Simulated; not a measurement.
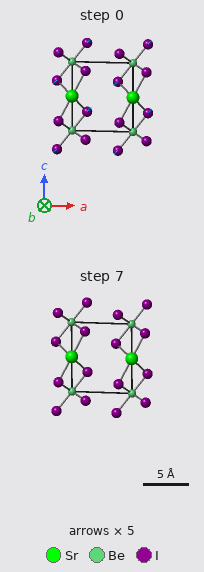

The structure of solid SrBeI₄ (built on the CaPbI4-10 type type) before (top) and after (bottom) a relaxation, at one scale. The blue arrows give the displacements (the part carried along by the change of the cell is left out), 5 times their true length.

Style: ball-and-stick. Shown: the cell of the calculation, along the b axis.

Method: DFT, r2SCAN+rVV10, plane waves, PAW. Settings: plane-wave cutoff 500 eV; k-point mesh 4 × 6 × 4; occupations fermi dirac; smearing width 0.03 eV; no spin polarisation; cell and atoms relaxed; force threshold 0.01 eV/Å; at most 120 steps.

Summarise the run.

Answer. The energy falls by 5.0 meV per atom in 5 accepted moves (7 points after the start). Largest force component: 0.2 eV/Å at the start, 0.0045 eV/Å at the end. Pressure: 0.79 GPa at the start and 0.00 GPa at the end. The line search rejected the trial step at point 1 of the run, counted from 0. The SCF was repeated once at an unchanged geometry on a basis and grid sized afresh for the cell, which shifted the energy by less than 0.05 meV per atom at most. The largest moves relative to the cell, 0.13 Å, are those of I atoms. Sr and Be stay in place. The volume changes by −0.5 %, with a 6.866 → 6.765 Å (−1.5 %), b 4.126 → 4.139 Å (+0.3 %), c 7.755 → 7.812 Å (+0.7 %), β 91.3° → 92.4°. Among the contacts that change: Be–I 2.708 → 2.812 Å, I–Sr 3.201 → 3.217 Å, I–Sr 3.217 → 3.232 Å, Be–I 2.771 → 2.777 Å. The space group stays P2/m (No. 10).

Run time: the r2SCAN+rVV10 relaxation behind this (6 atoms in its input) took 4.4 min of wall time on 2 threads of Arm Neoverse V2, with a peak memory of 1.3 GiB. The command was `dft run input.yaml --threads 2 --pin off --max-ram 2211MiB --backend cpu --events-out ev --progress --plain --runs-dir out`. The host was shared, so the time is rough. The program was a development build.
